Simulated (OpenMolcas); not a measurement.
# SiN2H6O (SMILES N[SiH](N)O): a chain of runs, part 3 of 4

OpenMolcas 26.06. The steps go on from the part before.

**5. An energy scan at SC-NEVPT2(2,2)/ANO-RCC-VDZP (DKH2, RICD fitting, pt2 variant SC-NEVPT2) (run 4)**

File step4.inp:

```
>>> COPY $CurrDir/step2.RasOrb $Project.RasOrb
>>> ForEach K in (1, 2, 3, 4, 5, 6, 7, 8, 9)

&gateway
 coord = $CurrDir/point$K.xyz
 basis = ANO-RCC-VDZP
 group = NoSym
 ricd

&seward

&rasscf
 fileorb = $Project.RasOrb
 spin = 1
 nactel = 2 0 0
 inactive = 20
 ras2 = 2
 orblisting = Nothing

&caspt2
 sc-nevpt2
 frozen = 8
>>> EndDo
```

Command:

```console
$ export MOLCAS_MEM=1860
$ pymolcas step4.inp > step4.log
```

The program printed:

```text
--- Start Module: gateway ---

                                              &GATEWAY

                       available to each process: 1.9 GB of memory, 1 thread

++    Symmetry information:
      ---------------------

                    Character Table for C1

                             E
                    a        1  x, y, xy, Rz, z, xz, Ry, yz, Rx, I
--

++    Basis set information:
      ----------------------

      Basis set label: N.ANO-RCC...3S2P1D.

      Electronic valence basis set:
      ------------------
      Associated Effective Charge   7.000000 au
      Associated Actual Charge      7.000000 au
      Nuclear Model: Point charge

      Shell  nPrim  nBasis  Cartesian Spherical Contaminant
         s      14       3        X
         p       9       2        X
         d       4       1                 X

      Basis set label: SI.ANO-RCC...4S3P1D.

      Electronic valence basis set:
      ------------------
      Associated Effective Charge  14.000000 au
      Associated Actual Charge     14.000000 au
      Nuclear Model: Point charge

      Shell  nPrim  nBasis  Cartesian Spherical Contaminant
         s      17       4        X
         p      12       3        X
         d       5       1                 X

      Basis set label: N.ANO-RCC...3S2P1D.

      Electronic valence basis set:
      ------------------
      Associated Effective Charge   7.000000 au
      Associated Actual Charge      7.000000 au
      Nuclear Model: Point charge

      Shell  nPrim  nBasis  Cartesian Spherical Contaminant
         s      14       3        X
         p       9       2        X
         d       4       1                 X

      Basis set label: O.ANO-RCC...3S2P1D.

      Electronic valence basis set:
      ------------------
      Associated Effective Charge   8.000000 au
      Associated Actual Charge      8.000000 au
      Nuclear Model: Point charge

      Shell  nPrim  nBasis  Cartesian Spherical Contaminant
         s      14       3        X
         p       9       2        X
         d       4       1                 X

      Basis set label: H.ANO-RCC...2S1P.

      Electronic valence basis set:
      ------------------
      Associated Effective Charge   1.000000 au
      Associated Actual Charge      1.000000 au
      Nuclear Model: Point charge

      Shell  nPrim  nBasis  Cartesian Spherical Contaminant
         s       8       2        X
         p       4       1        X
--

++    Molecular structure info:
      -------------------------

                    ************************************************
                    **** Cartesian Coordinates / bohr, angstrom ****
                    ************************************************

     Center  Label                x              y              z                     x              y              z
        1      N1              -1.436152       2.452479      -0.366962             -0.759979       1.297796      -0.194188
        2      SI2              0.959643       0.317466       0.058037              0.507821       0.167996       0.030712
        3      N3              -0.440455      -2.206263       1.494796             -0.233079      -1.167504       0.791012
[... 6 lines of this table left out ...]
       10      H10              1.202472      -0.444282      -4.106352              0.636321      -0.235104      -2.172988

                    ***************************************
                    *    InterNuclear Distances / bohr    *
                    ***************************************

               1 N1            2 SI2           3 N3            4 O4            5 H5            6 H6
    1 N1       0.000000
    2 SI2      3.237088        0.000000
    3 N3       5.114825        3.223935        0.000000
    4 O4       5.092331        3.114729        5.469844        0.000000
[... 5 lines of this table left out ...]
   10 H10      5.416327        4.240444        6.097266        1.811901        5.640281        7.216671

               7 H7            8 H8            9 H9           10 H10
    7 H7       0.000000
    8 H8       6.594314        0.000000
    9 H9       5.248402        3.152479        0.000000
   10 H10      6.271820        6.464542        7.218251        0.000000

                    *******************************************
                    *    InterNuclear Distances / angstrom    *
                    *******************************************

               1 N1            2 SI2           3 N3            4 O4            5 H5            6 H6
    1 N1       0.000000
    2 SI2      1.712993        0.000000
    3 N3       2.706649        1.706033        0.000000
    4 O4       2.694745        1.648244        2.894517        0.000000
[... 5 lines of this table left out ...]
   10 H10      2.866197        2.243946        3.226534        0.958817        2.984708        3.818898

               7 H7            8 H8            9 H9           10 H10
    7 H7       0.000000
    8 H8       3.489561        0.000000
    9 H9       2.777335        1.668220        0.000000
   10 H10      3.318904        3.420888        3.819734        0.000000

                    **************************************
                    *    Valence Bond Angles / degree    *
                    **************************************
                          Atom centers                 Phi
                      5 H5       1 N1       6 H6       111.28
                      8 H8       3 N3       9 H9       111.94
                      1 N1       5 H5       6 H6        36.43
                      1 N1       6 H6       5 H5        32.29
--

[... 133 lines left out ...]
                                         RASSCF iterations: Energy and convergence statistics
[... 22 lines left out ...]
      conf/sym  11     Coeff  Weight
[... 24 lines left out ...]
      Final state energy(ies):
[... 90 lines left out ...]
      Spin density orbitals for root   1 are written to the SPDORB.1 file
[... 93 lines left out ...]
      Reference energy:        -477.1054012588
[... 16 lines left out ...]
      Total energy:            -477.7434913114
[... 309 lines left out ...]
      Convergence after 13 iterations
[... 16 lines left out ...]
      Natural orbitals and occupation numbers for root  1
[... 23 lines left out ...]
::    RASSCF root number  1 Total energy:   -477.11746415
[... 98 lines left out ...]
 ###    WARNING: User changed nr of frozen orbitals.                         ###
[... 84 lines left out ...]
      Total energy:            -477.7560697394
[... 15 lines left out ...]
      Reference weight:           0.83519
[... 315 lines left out ...]
      Note: transformation to natural orbitals
[... 12 lines left out ...]
      *                                                    Final results                                                     *
[... 20 lines left out ...]
      Von Neumann Entropy (Root   1) =  0.09365
[... 143 lines left out ...]
      Imaginary shift                            0.00
[... 40 lines left out ...]
      Reference weight:           0.83421
[... 27 lines left out ...]
::    SC-NEVPT2 Root  1     Total energy:   -477.75018105
[... 305 lines left out ...]
      printout of CI-coefficients larger than  0.05 for root  1
[... 12 lines left out ...]
++    Final optimization conditions:
[... 46 lines left out ...]
      Dipole Moment (debye):
[... 132 lines left out ...]
 Compute H0 matrices for state    1
[... 29 lines left out ...]
  FINAL SC-NEVPT2 RESULT:
[... 236 lines left out ...]
      Nuclear repulsion energy =  184.74909468
[... 90 lines left out ...]
      energy=    -477.047266
[... 15 lines left out ...]
      RASSCF energy for state  1                   -477.04726573
[... 98 lines left out ...]
      Natural orbitals for root   1 are written to the RASORB.1 file
[... 92 lines left out ...]
  FINAL PC-NEVPT2 RESULT:
[... 15 lines left out ...]
      Reference energy:        -477.0472657311
[... 301 lines left out ...]
                                         RASSCF iterations: Energy and convergence statistics
[... 22 lines left out ...]
      conf/sym  11     Coeff  Weight
[... 24 lines left out ...]
      Final state energy(ies):
[... 89 lines left out ...]
      Spin density orbitals for root   1 are written to the SPDORB.1 file
[... 93 lines left out ...]
      Reference energy:        -477.0032920214
[... 16 lines left out ...]
      Total energy:            -477.6347896079
[... 308 lines left out ...]
      Convergence after 16 iterations
[... 16 lines left out ...]
      Natural orbitals and occupation numbers for root  1
[... 23 lines left out ...]
::    RASSCF root number  1 Total energy:   -476.96892567
[... 98 lines left out ...]
 ###    WARNING: User changed nr of frozen orbitals.                         ###
[... 84 lines left out ...]
      Total energy:            -477.5939557533
[... 15 lines left out ...]
      Reference weight:           0.83548
[... 314 lines left out ...]
      Note: transformation to natural orbitals
[... 12 lines left out ...]
      *                                                    Final results                                                     *
[... 20 lines left out ...]
      Von Neumann Entropy (Root   1) =  0.90375
[... 143 lines left out ...]
      Imaginary shift                            0.00
[... 40 lines left out ...]
      Reference weight:           0.83780
[... 27 lines left out ...]
::    SC-NEVPT2 Root  1     Total energy:   -477.57010751
[... 303 lines left out ...]
      printout of CI-coefficients larger than  0.05 for root  1
[... 12 lines left out ...]
++    Final optimization conditions:
[... 46 lines left out ...]
      Dipole Moment (debye):
[... 11 lines left out ...]
      LoProp population analysis for root number:  1
      -----------------------------------------------

++    LoProp analysis:
      ----------------

++    Static properties:
      ------------------

      LoProp Charges per center

                   N1       SI2      N3       O4       H5       H6       H7       H8       H9       H10
      Nuclear      7.0000  14.0000   7.0000   8.0000   1.0000   1.0000   1.0000   1.0000   1.0000   1.0000
      Electronic  -7.5742 -12.7166  -7.7743  -8.7979  -1.0010  -0.7696  -1.1678  -0.7761  -0.7657  -0.6568

      Total       -0.5742   1.2834  -0.7743  -0.7979  -0.0010   0.2304  -0.1678   0.2239   0.2343   0.3432
--

      Natural Bond Order analysis for root number:  1

++    Natural Bond Order analysis
      ---------------------------
      Based on LoProp computed density
      -------------------------------------------------------------------------------------
      Atom A       Atom B       Bond Order
        SI2          H7             0.782
      -------------------------------------------------------------------------------------
      NBO located      1.564 electrons involved in    1 bonds.
      NBO located      0.999 non-bonded electrons on atom N1
      NBO located      0.949 non-bonded electrons on atom SI2
      NBO located      1.000 non-bonded electrons on atom SI2
      NBO located      0.997 non-bonded electrons on atom SI2
      NBO located      0.998 non-bonded electrons on atom SI2
      NBO located      0.998 non-bonded electrons on atom SI2
      NBO located      1.000 non-bonded electrons on atom N3
      NBO located      0.912 non-bonded electrons on atom N3
      NBO located      0.999 non-bonded electrons on atom O4
      NBO located      0.906 non-bonded electrons on atom O4
      The remaining   12.687 electrons are to be considered as diffuse
--

--

      Average orbitals are written to the RASORB file
      Natural orbitals for root   1 are written to the RASORB.1 file
      Spin density orbitals for root   1 are written to the SPDORB.1 file

--- Stop Module: rasscf /rc=_RC_ALL_IS_WELL_ ---
--- Module rasscf spent 4 seconds ---

--- Start Module: caspt2 ---

                                              &CASPT2

                       available to each process: 1.9 GB of memory, 1 thread

 ###############################################################################
 ###    WARNING: User changed nr of frozen orbitals.                         ###
 ###############################################################################

++    Wave function specifications:
      -----------------------------

      Number of closed shell electrons          24
      Number of electrons in active shells       2
      Max number of holes in RAS1 space          0
      Max number of electrons in RAS3 space      0
      Number of inactive orbitals               12
      Number of active orbitals                  2
      Number of secondary orbitals              68
      Spin quantum number                      0.0
      State symmetry                             1
      Number of CSFs                             3
      Number of CASSCF root(s) available         1
      NEVPT2 state passed to geometry opt.       1
      A file JOBMIX will be created
      This is a CASSCF or RASSCF reference function
--

++    Orbital specifications:
      -----------------------

      Symmetry species                           1
                                                 a
      Frozen orbitals                            8
      Inactive orbitals                         12
      Active orbitals                            2
      Secondary orbitals                        68
      Deleted orbitals                           0
      Number of basis functions                 90
--

++    NEVPT2 specifications:
      ----------------------

      Type of calculation                        SS-NEVPT2
      Internal contraction for energies          partially and strongly contracted
                                                 (PC-NEVPT2 and SC-NEVPT2)
      Denominator threshold for SC-NEVPT2        1.00E-09
      Fock operator                              state-specific
      0th-order Hamiltonian                      DYALL
      IPEA shift                                 0.00
      Real shift                                 0.00
      Imaginary shift                            0.00
      The input orbitals will be transformed to quasi-canonical
--

--------------------------------------------------------------------------------
 Estimated memory requirements:
  POLY3 :                   250070
  RHS:                      642872
  SIGMA :                   615976
  PRPCTL:                        0
 Available workspace:    232484812

++ NEVPT2 computation for group   1

********************************************************************************
 Multi-State initialization phase begins for group   1
--------------------------------------------------------------------------------
********************************************************************************
 Compute H0 matrices for state    1
--------------------------------------------------------------------------------
--------------------------------------------------------------------------------
 H0 matrices have been computed.

********************************************************************************
  NEVPT2 EQUATION SOLUTION
--------------------------------------------------------------------------------

  Total nr of NEVPT2 parameters:
   Before reduction:      480680
   After  reduction:      469744

 Variance of |WF0>:       2.3018613639
-----------------------------------------------------------------------------------------------------------------------------

  FINAL PC-NEVPT2 RESULT:

      Reference energy:        -476.9484376353
      E2 (Non-variational):      -0.6164377652
      E2 (Variational):          -0.6164377652
      Total energy:            -477.5648754005
      Residual norm:              0.0000000000
      Reference weight:           0.83870

      Contributions to the PC-NEVPT2 correlation energy
      Active & Virtual Only:         -0.0000931556
      One Inactive Excited:          -0.0483434848
      Two Inactive Excited:          -0.5680011248

  FINAL SC-NEVPT2 RESULT:

      Reference energy:        -476.9484376353
      E2 (Non-variational):      -0.6164145727
      E2 (Variational):          -0.6164145727
      Total energy:            -477.5648522079
      Residual norm:              0.0000000000
      Reference weight:           0.83874

      Contributions to the SC-NEVPT2 correlation energy
      Active & Virtual only:         -0.0000931786
      One Inactive Excited:          -0.0483206055
      Two Inactive Excited:          -0.5680007886

   (Skip denominator check etc. with SC-NEVPT2 wavefunction)

   (Skipping property calculation,
    use PROP keyword to activate)
--

  Total SC-NEVPT2 energies:
::    SC-NEVPT2 Root  1     Total energy:   -477.56485221

  A NEW JOBIPH FILE NAMED 'JOBMIX' IS PREPARED.
********************************************************************************
--- Stop Module: caspt2 /rc=_RC_ALL_IS_WELL_ ---

>>> END FOREACH

.##################.
.# Happy landing! #.
.##################.

    Timing: Wall=98.94 User=86.35 System=10.12
```

It took 100 s on 1 thread of AMD EPYC 7R43 (Zen 3), shared host; peak memory 0.079 GiB.

The scan, from its lowest point:

```
H5–N1 (Å)  energy (kJ/mol)
    0.906             32.8
    1.007              0.0
    1.108             15.3
    1.259             80.2
    1.460            190.5
    1.712            318.2
    2.014            425.7
    2.417            488.1
    3.021            501.9
```

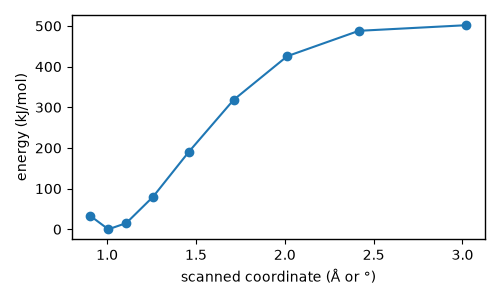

Energy along the scan.

[end of part 3 of 4]
